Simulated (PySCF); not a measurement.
# C$_{3}$H$_{6}$N$_{2}$Si: what the fields show

The calculation's input:

```
{"job": {"kind": "nmr", "xc": "PBE0", "basis": "pcSseg-1"}, "charge": 0, "multiplicity": 1}
C      1.786130    -0.933702     0.456123
C      1.244029     0.062384    -0.225994
Si    -0.587097     0.227526    -0.621559
N     -1.489609    -0.815275     0.404683
C     -0.964744     2.054340    -0.375761
N     -1.204912     3.163803    -0.217432
H      2.846407    -0.994785     0.650238
H      1.188739    -1.738875     0.852053
H      1.894252     0.842211    -0.604714
H     -0.965863    -0.083824    -2.000775
H     -2.483161    -0.909593     0.272806
H     -1.262972    -0.874897     1.384305
```

Launched as:

```sh
OMP_NUM_THREADS=1 python probes_run.py task.json out
```

Geometry: GFN2-xTB.

Theory: PBE0/pcSseg-1, SCF density, gas phase, non-relativistic (PySCF 2.14.0).

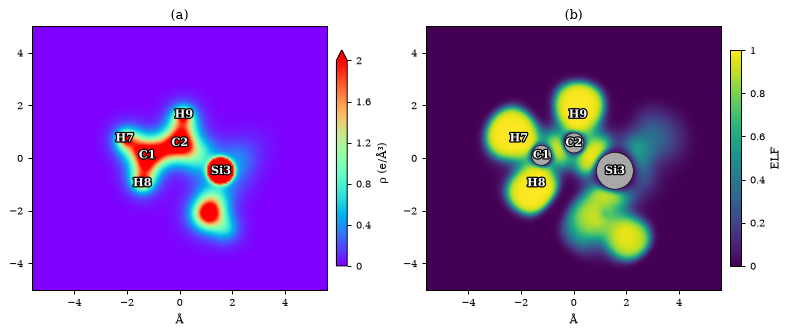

Figure 1. (a) total electron density; (b) ELF on the plane of atoms Si3, C2 and H9. Grey discs cover the atomic cores in the ELF map.

> What do the fields say about this system?

Atoms in the plane: C, Si and H. C–C (1.32 Å): the density is about 2.3 e/Å³ at the midpoint; the ELF peaks at about 0.90 between the atoms; a short, multiple covalent bond. C–Si (1.88 Å): the density is about 0.95 e/Å³ at the midpoint; the ELF peaks at about 0.95 between the atoms (a shared electron pair). C–H (1.08 Å): ρ at the midpoint is about 2 e/Å³; the ELF climbs to about 1 towards the hydrogen, as it does in any bond to H; a covalent bond by its length. The ELF also peaks beside N4, away from the bonds: lone-pair regions.

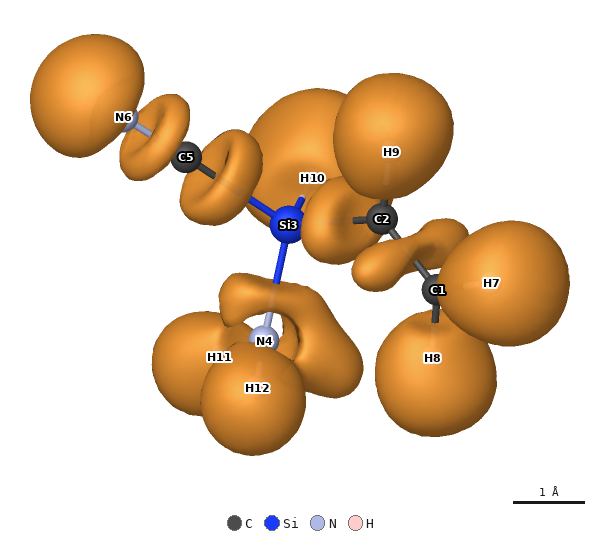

Figure 2. Isosurface of the ELF at 0.8 (orange), seen at a tilt. Core shells and regions of very low density are left out.

> Describe the localisation domains.

The ELF exceeds this value in one region between bonded C–C atoms (shared pairs), one region between bonded C–N atoms (shared pairs), two regions between bonded C–Si atoms (shared pairs), four regions around hydrogen nuclei, one lobe on N, pointing away from the bonds (lone pairs) and one joined region spread over several atoms (H, N), in which their bonds and any lone pairs are merged. Along the contacts the grid gives the following. C–N (1.15 Å): the ELF peaks at about 0.90 between the atoms: a short, multiple covalent bond.

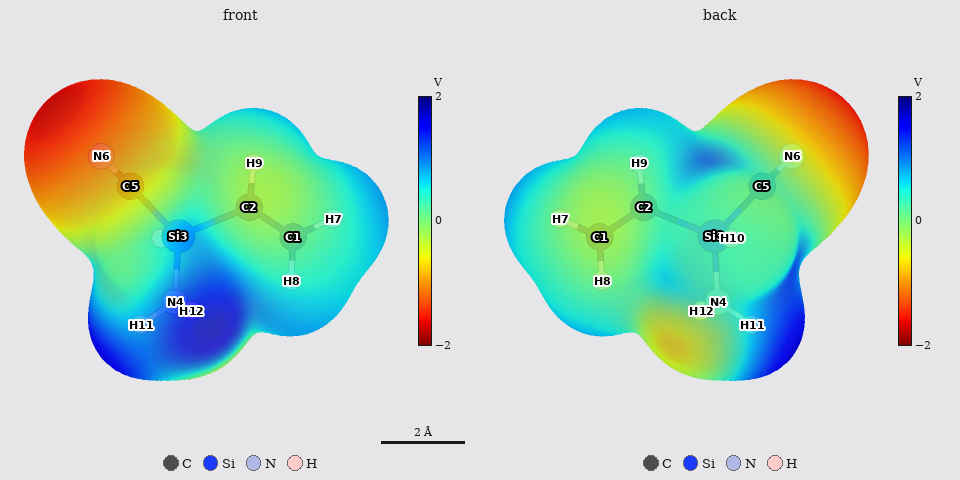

Figure 3. The molecular electrostatic potential painted on the density surface at 0.001 e/bohr³, seen from the front and from behind; red is negative and blue positive.

> Describe the electrostatic potential map.

The most negative region (about −1.7 V) lies over N6, the most positive (about +1.6 V) over H11 and H12. N6 is a likely acceptor of a hydrogen bond.

> What dipole moment does the calculation give?

Its dipole moment is 3.91 D.

Time and hardware: the PBE0/pcSseg-1 NMR shielding run behind this (12 atoms in its input) took 26 s of wall time on one thread of Intel Xeon Platinum 8259CL, with a peak memory of 0.67 GiB. The host was shared, so the time is rough.
